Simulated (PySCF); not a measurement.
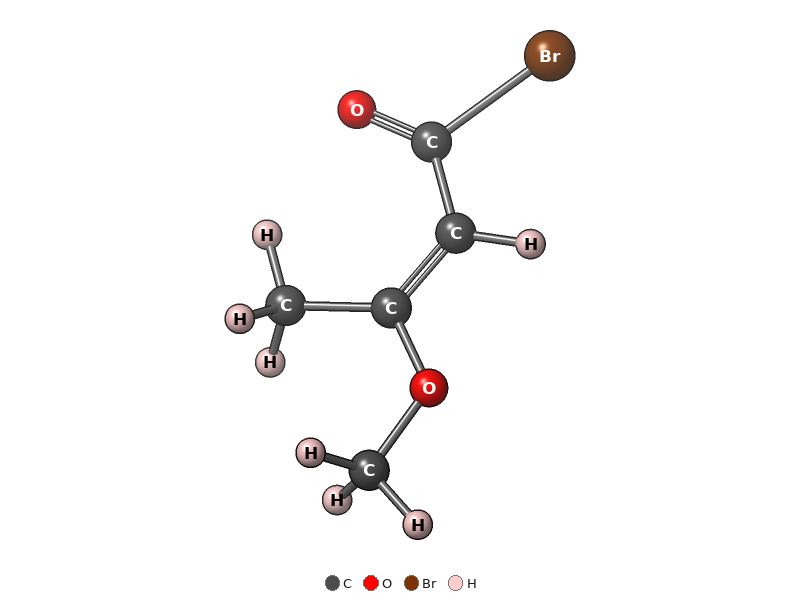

Computed geometry: GFN2-xTB optimisation. No frequency run is at hand to confirm it as a minimum. Level of theory: PBE0/pcSseg-1, gas phase (PySCF 2.14.0).

Computed properties:

The species is C₅H₇BrO₂ (`CO/C(C)=C/C(=O)Br`).
- dipole moment: 6.80 D
- HOMO energy (Kohn–Sham orbital): −7.32 eV
- LUMO energy (Kohn–Sham orbital): −1.71 eV
- HOMO–LUMO gap: 5.62 eV

The geometry is semi-empirical. Around Br such bond lengths and angles can be off by a tenth of an ångström or more and by several degrees, and values that hang on the shape move with them.

Timing: the PBE0/pcSseg-1 NMR shielding run behind this (15 atoms in its input) needed 2 min of wall time on one thread (processor not recorded).
